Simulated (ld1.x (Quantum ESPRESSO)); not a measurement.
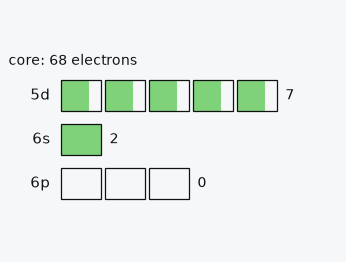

**Figure 1.** The valence shells of the reference configuration: a box for each of the 2l + 1 orbitals, shaded by the share of the shell that is filled, with the electron count at the right.

Run report: Ir, pseudopotential generation (part 1 of 2)

System: iridium (Ir, Z = 77), core [Xe] 4f14, reference valence 5d7 6s2 6p0, valence charge 9.
Method: TM potential, Wu–Cohen, scalar-relativistic, made with ld1.x (Quantum ESPRESSO) 7.5.

**The program's output**
```
     Program LD1 v.7.5
     --------------------------- All-electron run ----------------------------

     Ir
     scalar relativistic calculation

     atomic number is 77.00
     dft =WC   lsd =0 sic =0 latt =0  beta=0.20 tr2=1.0E-14
     Exchange-correlation= WC
                           (   1   4  11   4   0   0   0)
     mesh =1277 r(mesh) = 100.10249 a.u. xmin = -7.00 dx = 0.01250
     1 Ry =  13.60569312 eV, c = 137.03599908

     n l     nl                  e(Ry)          e(Ha)          e(eV)
     1 0     1S 1( 2.00)     -5595.6168     -2797.8084    -76132.2448
     2 0     2S 1( 2.00)      -978.8406      -489.4203    -13317.8050
     2 1     2P 1( 6.00)      -850.3636      -425.1818    -11569.7857
     3 0     3S 1( 2.00)      -228.9332      -114.4666     -3114.7945
     3 1     3P 1( 6.00)      -191.3719       -95.6859     -2603.7468
     4 0     4S 1( 2.00)       -48.8259       -24.4129      -664.3098
     4 1     4P 1( 6.00)       -36.5076       -18.2538      -496.7112
     3 2     3D 1(10.00)      -150.0275       -75.0137     -2041.2280
     5 0     5S 1( 2.00)        -7.2057        -3.6028       -98.0384
     5 1     5P 1( 6.00)        -4.0216        -2.0108       -54.7160
     4 2     4D 1(10.00)       -21.3834       -10.6917      -290.9356
     4 3     4F 1(14.00)        -4.5742        -2.2871       -62.2356
     5 2     5D 1( 7.00)        -0.5269        -0.2634        -7.1682
     6 0     6S 1( 2.00)        -0.4694        -0.2347        -6.3860
     6 1     6P 1( 0.00)        -0.0854        -0.0427        -1.1623

     final scf error:  3.1E-15 reached in  25 iterations

     Etot =  -35652.691185 Ry,  -17826.345593 Ha, -485079.575278 eV

     Ekin =   39646.983010 Ry,   19823.491505 Ha,  539424.684087 eV
     Encl =  -88482.911286 Ry,  -44241.455643 Ha,-1203871.337582 eV
     Eh   =   13872.902363 Ry,    6936.451181 Ha,  188750.452275 eV
     Exc  =    -689.665273 Ry,    -344.832636 Ha,   -9383.374059 eV

     normalization and overlap integrals

     s(1S/1S) =  1.000000  <r> =   0.0174  <r2> =    0.0004  r(max) =   0.0108
     s(2S/2S) =  1.000000  <r> =   0.0736  <r2> =    0.0064  r(max) =   0.0620
     s(2P/2P) =  1.000000  <r> =   0.0662  <r2> =    0.0054  r(max) =   0.0514
     s(3S/3S) =  1.000000  <r> =   0.1905  <r2> =    0.0415  r(max) =   0.1749
     s(3P/3P) =  1.000000  <r> =   0.1913  <r2> =    0.0424  r(max) =   0.1749
     s(4S/4S) =  1.000000  <r> =   0.4233  <r2> =    0.2023  r(max) =   0.3990
     s(4P/4P) =  1.000000  <r> =   0.4506  <r2> =    0.2308  r(max) =   0.4195
     s(3D/3D) =  1.000000  <r> =   0.1733  <r2> =    0.0352  r(max) =   0.1414
     s(5S/5S) =  1.000000  <r> =   0.9772  <r2> =    1.0721  r(max) =   0.8880
     s(5P/5P) =  1.000000  <r> =   1.1335  <r2> =    1.4551  r(max) =   1.0062
     s(4D/4D) =  1.000000  <r> =   0.4785  <r2> =    0.2648  r(max) =   0.4247
     s(4F/4F) =  1.000000  <r> =   0.5352  <r2> =    0.3510  r(max) =   0.3940
     s(5D/5D) =  1.000000  <r> =   1.7208  <r2> =    3.5689  r(max) =   1.3083
     s(6S/6S) =  1.000000  <r> =   2.8771  <r2> =    9.4852  r(max) =   2.3838
     s(6P/6P) =  1.000000  <r> =   4.6193  <r2> =   25.5943  r(max) =   3.4253

     ------------------------ End of All-electron run ------------------------

     --------------------- Generating NC pseudopotential ---------------------

      Generating local pot.: lloc=3, matching radius rcloc =   2.3000

      Wfc   6S  rcut= 2.475  Using Troullier-Martins method

      Wfc   6P  rcut= 3.023  Using Troullier-Martins method

      Wfc   5D  rcut= 1.501  Using Troullier-Martins method

     ------------------- End of pseudopotential generation -------------------

     --------------------------- All-electron run ----------------------------

     Ir
     scalar relativistic calculation

     atomic number is 77.00
     dft =WC   lsd =0 sic =0 latt =0  beta=0.20 tr2=1.0E-14
     Exchange-correlation= WC
                           (   1   4  11   4   0   0   0)
     mesh =1277 r(mesh) = 100.10249 a.u. xmin = -7.00 dx = 0.01250
     1 Ry =  13.60569312 eV, c = 137.03599908

     n l     nl                  e(Ry)          e(Ha)          e(eV)
     1 0     1S 1( 2.00)     -5595.6168     -2797.8084    -76132.2448
     2 0     2S 1( 2.00)      -978.8406      -489.4203    -13317.8050
     2 1     2P 1( 6.00)      -850.3636      -425.1818    -11569.7857
     3 0     3S 1( 2.00)      -228.9332      -114.4666     -3114.7945
     3 1     3P 1( 6.00)      -191.3719       -95.6859     -2603.7468
     4 0     4S 1( 2.00)       -48.8259       -24.4129      -664.3098
     4 1     4P 1( 6.00)       -36.5076       -18.2538      -496.7112
     3 2     3D 1(10.00)      -150.0275       -75.0137     -2041.2280
     5 0     5S 1( 2.00)        -7.2057        -3.6028       -98.0384
     5 1     5P 1( 6.00)        -4.0216        -2.0108       -54.7160
     4 2     4D 1(10.00)       -21.3834       -10.6917      -290.9356
     4 3     4F 1(14.00)        -4.5742        -2.2871       -62.2356
     5 2     5D 1( 7.00)        -0.5269        -0.2634        -7.1682
     6 0     6S 1( 2.00)        -0.4694        -0.2347        -6.3860
     6 1     6P 1( 0.00)        -0.0854        -0.0427        -1.1623

     final scf error:  3.1E-15 reached in  25 iterations

     Etot =  -35652.691185 Ry,  -17826.345593 Ha, -485079.575278 eV

     Ekin =   39646.983010 Ry,   19823.491505 Ha,  539424.684087 eV
     Encl =  -88482.911286 Ry,  -44241.455643 Ha,-1203871.337582 eV
     Eh   =   13872.902363 Ry,    6936.451181 Ha,  188750.452275 eV
     Exc  =    -689.665273 Ry,    -344.832636 Ha,   -9383.374059 eV

     normalization and overlap integrals

     s(1S/1S) =  1.000000  <r> =   0.0174  <r2> =    0.0004  r(max) =   0.0108
     s(2S/2S) =  1.000000  <r> =   0.0736  <r2> =    0.0064  r(max) =   0.0620
     s(2P/2P) =  1.000000  <r> =   0.0662  <r2> =    0.0054  r(max) =   0.0514
     s(3S/3S) =  1.000000  <r> =   0.1905  <r2> =    0.0415  r(max) =   0.1749
     s(3P/3P) =  1.000000  <r> =   0.1913  <r2> =    0.0424  r(max) =   0.1749
     s(4S/4S) =  1.000000  <r> =   0.4233  <r2> =    0.2023  r(max) =   0.3990
     s(4P/4P) =  1.000000  <r> =   0.4506  <r2> =    0.2308  r(max) =   0.4195
     s(3D/3D) =  1.000000  <r> =   0.1733  <r2> =    0.0352  r(max) =   0.1414
     s(5S/5S) =  1.000000  <r> =   0.9772  <r2> =    1.0721  r(max) =   0.8880
     s(5P/5P) =  1.000000  <r> =   1.1335  <r2> =    1.4551  r(max) =   1.0062
     s(4D/4D) =  1.000000  <r> =   0.4785  <r2> =    0.2648  r(max) =   0.4247
     s(4F/4F) =  1.000000  <r> =   0.5352  <r2> =    0.3510  r(max) =   0.3940
     s(5D/5D) =  1.000000  <r> =   1.7208  <r2> =    3.5689  r(max) =   1.3083
     s(6S/6S) =  1.000000  <r> =   2.8771  <r2> =    9.4852  r(max) =   2.3838
     s(6P/6P) =  1.000000  <r> =   4.6193  <r2> =   25.5943  r(max) =   3.4253

     ------------------------ End of All-electron run ------------------------

     Computing logarithmic derivative in   3.32000
     Computing logarithmic derivative in   3.32000
     Computing the partial wave expansion
     R is outside the sphere for l=    0 j= 0.00
     R is outside the sphere for l=    1 j= 0.00
     R is outside the sphere for l=    2 j= 0.00
       no projector for channel:   3

     ---------------------- Testing the pseudopotential ----------------------

     Ir
     scalar relativistic calculation

     atomic number is 77.00   valence charge is  9.00
     dft =WC   lsd =0 sic =0 latt =0  beta=0.20 tr2=1.0E-14
     mesh =1277 r(mesh) = 100.10249 xmin = -7.00 dx = 0.01250

     n l     nl             e AE (Ry)        e PS (Ry)    De AE-PS (Ry)
     3 2     5D   1( 7.00)       -0.52685       -0.52685       -0.00000
     1 0     6S   1( 2.00)       -0.46936       -0.46937        0.00000
     2 1     6P   1( 0.00)       -0.08543       -0.08543       -0.00000

     eps = 5.3E-15  iter = 13

     Etot =  -35652.691185 Ry,  -17826.345593 Ha, -485079.575278 eV
     Etotps =   -40.009994 Ry,     -20.004997 Ha,    -544.363698 eV

     Ekin =      30.785819 Ry,      15.392909 Ha,     418.862406 eV
     Encl =     -99.685453 Ry,     -49.842726 Ha,   -1356.289681 eV
     Ehrt =      37.483430 Ry,      18.741715 Ha,     509.988044 eV
     Ecxc =      -6.939826 Ry,      -3.469913 Ha,     -94.421150 eV
     Epseu=      -1.653963 Ry,      -0.826982 Ha,     -22.503317 eV

     ---------------------- End of pseudopotential test ----------------------
```

**Output of the test run (extracts)**
```
     ---------------------- Testing the pseudopotential ----------------------

     Ir
     scalar relativistic calculation

     atomic number is 77.00   valence charge is  9.00
     dft =WC   lsd =0 sic =0 latt =0  beta=0.20 tr2=1.0E-14
     mesh =1277 r(mesh) = 100.10249 xmin = -7.00 dx = 0.01250

     n l     nl             e AE (Ry)        e PS (Ry)    De AE-PS (Ry)
     3 2     5D   1( 7.00)       -0.52685       -0.52685       -0.00000
     1 0     6S   1( 2.00)       -0.46936       -0.46937        0.00000
     2 1     6P   1( 0.00)       -0.08543       -0.08543       -0.00000

     eps = 7.2E-15  iter = 13

     Etot =  -35652.691185 Ry,  -17826.345593 Ha, -485079.575278 eV
     Etotps =   -40.009994 Ry,     -20.004997 Ha,    -544.363700 eV

     Ekin =      30.785819 Ry,      15.392909 Ha,     418.862404 eV
     Encl =     -99.685453 Ry,     -49.842727 Ha,   -1356.289683 eV
     Ehrt =      37.483430 Ry,      18.741715 Ha,     509.988045 eV
     Ecxc =      -6.939827 Ry,      -3.469913 Ha,     -94.421150 eV
     Epseu=      -1.653963 Ry,      -0.826982 Ha,     -22.503317 eV

     ---------------------- End of pseudopotential test ----------------------

     ---------------------- Testing the pseudopotential ----------------------

     Ir
     scalar relativistic calculation

     atomic number is 77.00   valence charge is  9.00
     dft =WC   lsd =0 sic =0 latt =0  beta=0.20 tr2=1.0E-14
     mesh =1277 r(mesh) = 100.10249 xmin = -7.00 dx = 0.01250

     n l     nl             e AE (Ry)        e PS (Ry)    De AE-PS (Ry)
     3 2     5D   1( 7.00)       -1.12956       -1.12850       -0.00105
     1 0     6S   1( 1.00)       -1.00179       -1.00277        0.00098
     2 1     6P   1( 0.00)       -0.52557       -0.52913        0.00356

     eps = 8.6E-15  iter = 23

     Etot =  -35651.960359 Ry,  -17825.980180 Ha, -485069.631881 eV
     Etotps =   -39.278434 Ry,     -19.639217 Ha,    -534.410322 eV
     dEtot_ae =       0.730826 Ry
     dEtot_ps =       0.731560 Ry,   Delta E=      -0.000734 Ry

     Ekin =      31.439804 Ry,      15.719902 Ha,     427.760321 eV
     Encl =     -94.388477 Ry,     -47.194238 Ha,   -1284.220646 eV
     Ehrt =      32.334310 Ry,      16.167155 Ha,     439.930696 eV
     Ecxc =      -6.493610 Ry,      -3.246805 Ha,     -88.350072 eV
     Epseu=      -2.170461 Ry,      -1.085230 Ha,     -29.530621 eV

     ---------------------- End of pseudopotential test ----------------------

     ---------------------- Testing the pseudopotential ----------------------

     Ir
     scalar relativistic calculation

     atomic number is 77.00   valence charge is  9.00
     dft =WC   lsd =0 sic =0 latt =0  beta=0.20 tr2=1.0E-14
     mesh =1277 r(mesh) = 100.10249 xmin = -7.00 dx = 0.01250

     n l     nl             e AE (Ry)        e PS (Ry)    De AE-PS (Ry)
     3 2     5D   1( 7.00)       -1.79687       -1.79356       -0.00331
     1 0     6S   1( 0.00)       -1.57894       -1.57956        0.00063
     2 1     6P   1( 0.00)       -1.02503       -1.06394        0.03890  !

     eps = 2.1E-15  iter =  7

     Etot =  -35650.673613 Ry,  -17825.336807 Ha, -485052.124813 eV
     Etotps =   -37.990119 Ry,     -18.995059 Ha,    -516.881895 eV
     dEtot_ae =       2.017572 Ry
     dEtot_ps =       2.019875 Ry,   Delta E=      -0.002303 Ry

     Ekin =      32.135981 Ry,      16.067990 Ha,     437.232296 eV
     Encl =     -88.453784 Ry,     -44.226892 Ha,   -1203.475041 eV
     Ehrt =      27.241387 Ry,      13.620693 Ha,     370.637946 eV
     Ecxc =      -6.018763 Ry,      -3.009381 Ha,     -81.889442 eV
     Epseu=      -2.894939 Ry,      -1.447470 Ha,     -39.387655 eV

     ---------------------- End of pseudopotential test ----------------------

     ---------------------- Testing the pseudopotential ----------------------

     Ir
     scalar relativistic calculation

     atomic number is 77.00   valence charge is  9.00
     dft =WC   lsd =0 sic =0 latt =0  beta=0.20 tr2=1.0E-14
     mesh =1277 r(mesh) = 100.10249 xmin = -7.00 dx = 0.01250

     n l     nl             e AE (Ry)        e PS (Ry)    De AE-PS (Ry)
     3 2     5D   1( 6.00)       -2.71400       -2.71522        0.00121
     1 0     6S   1( 0.00)       -2.30708       -2.36287        0.05580  !
     2 1     6P   1( 0.00)       -1.65262       -2.04290        0.39028  !

     eps = 3.7E-16  iter =  7

     Etot =  -35648.425933 Ry,  -17824.212967 Ha, -485021.543569 eV
     Etotps =   -35.743358 Ry,     -17.871679 Ha,    -486.313154 eV
     dEtot_ae =       4.265252 Ry
     dEtot_ps =       4.266636 Ry,   Delta E=      -0.001384 Ry

     Ekin =      29.725461 Ry,      14.862731 Ha,     404.435503 eV
     Encl =     -78.565297 Ry,     -39.282648 Ha,   -1068.935318 eV
     Ehrt =      20.998641 Ry,      10.499321 Ha,     285.701072 eV
     Ecxc =      -5.176588 Ry,      -2.588294 Ha,     -70.431072 eV
     Epseu=      -2.725575 Ry,      -1.362788 Ha,     -37.083339 eV

     ---------------------- End of pseudopotential test ----------------------

     ---------------------- Testing the pseudopotential ----------------------

     Ir
     scalar relativistic calculation

     atomic number is 77.00   valence charge is  9.00
     dft =WC   lsd =0 sic =0 latt =0  beta=0.20 tr2=1.0E-14
     mesh =1277 r(mesh) = 100.10249 xmin = -7.00 dx = 0.01250

     n l     nl             e AE (Ry)        e PS (Ry)    De AE-PS (Ry)
     3 2     5D   1( 8.00)       -0.39970       -0.39706       -0.00264
     1 0     6S   1( 1.00)       -0.41110       -0.41325        0.00215
     2 1     6P   1( 0.00)       -0.06189       -0.06189        0.00000

     eps = 5.4E-15  iter = 36

     Etot =  -35652.713579 Ry,  -17826.356790 Ha, -485079.879958 eV
     Etotps =   -40.029451 Ry,     -20.014726 Ha,    -544.628427 eV
     dEtot_ae =      -0.022394 Ry
     dEtot_ps =      -0.019457 Ry,   Delta E=      -0.002936 Ry

     Ekin =      32.869610 Ry,      16.434805 Ha,     447.213826 eV
     Encl =    -101.961413 Ry,     -50.980706 Ha,   -1387.255696 eV
     Ehrt =      38.601979 Ry,      19.300990 Ha,     525.206684 eV
     Ecxc =      -7.148808 Ry,      -3.574404 Ha,     -97.264494 eV
     Epseu=      -2.390819 Ry,      -1.195409 Ha,     -32.528748 eV

     ---------------------- End of pseudopotential test ----------------------
```

(Continued in part 2.) Outcome of the run: generated, with a ghost state.

Run time: the calculation behind this took 2 s of wall time on one thread (processor not recorded).
